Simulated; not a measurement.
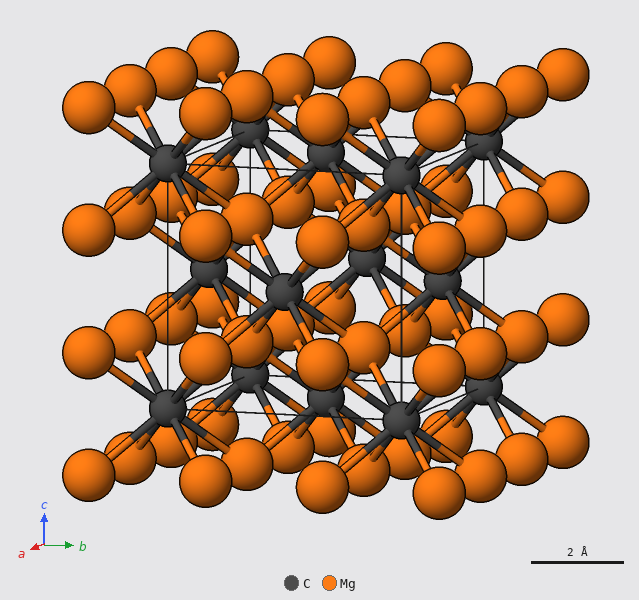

Drawn in the ball-and-stick manner and seen slightly off an axis. The conventional unit cell is drawn as a box. Outside the box, the atoms bonded to those within are drawn.

Mg₂C, antifluorite, space group Fm-3m (No. 225), a = 5.422 Å, b = 5.422 Å, c = 5.422 Å, α = 90.00°, β = 90.00°, γ = 90.00°. Starting structure: a structure type filled with these elements by a generator (whether the compound takes this form wasn't checked). Earlier steps of the study may have refined or changed the cell and positions. It was run through an electronic-structure code as a DFT input.

This one geometry was computed with an electronic-structure code (DFT, plane waves, PAW) at six levels of theory: LDA, r2SCAN0, HSE06, PBE0, dielectric-dependent PBE0 (fraction 1/eps_inf of PBE) and r2SCAN. It was relaxed beforehand with r2SCAN.

Which level gives the highest pressure at this volume, and what does that say about its equilibrium volume?

Answer. Highest: dielectric-dependent PBE0 (fraction 1/eps_inf of PBE) (0.8 GPa), which points to the largest equilibrium volume. Lowest, with the smallest volume: LDA (-3.4 GPa). Levels within 0.5 GPa of each other can't be told apart.

How does the band gap change with the level of theory?

Answer. LDA: a gap of 0.76 eV, indirect; r2SCAN: a gap of 1.11 eV, indirect; dielectric-dependent PBE0 (fraction 1/eps_inf of PBE): a gap of 1.32 eV, indirect; HSE06: a gap of 1.40 eV, indirect; PBE0: a gap of 2.05 eV, indirect; r2SCAN0: a gap of 2.30 eV, indirect.

Collect the results in a table.

Answer.
| level | cutoff (eV) | k-mesh of the run's cell | gap (eV) | pressure (GPa) |
| --- | --- | --- | --- | --- |
| LDA | 420 | 8×8×8 | 0.76 | -3.4 |
| r2SCAN0 | 500 | 6×6×6 | 2.30 | -1.5 |
| HSE06 | 420 | 6×6×6 | 1.40 | -0.5 |
| PBE0 | 420 | 6×6×6 | 2.05 | -0.5 |
| dielectric-dependent PBE0 (fraction 1/eps_inf of PBE) | 420 | 6×6×6 | 1.32 | 0.8 |
| r2SCAN | 500 | 8×8×8 | 1.11 | 0.0 |

Gaps are taken on the k-mesh, the band path or extra points of each run.

Timing: 6 timed runs behind this (inputs of 3 atoms) needed 0.9 to 43 s of wall time each (median 26 s), on 2 threads (processor not recorded). Of these: LDA single point, 0.9 s; r2SCAN single point, 2.1 s; PBE0 single point, 26 s; HSE06 single point, 27 s; r2SCAN0 single point, 43 s. The times give a sense of scale, and aren't a controlled comparison. The program was a development build.
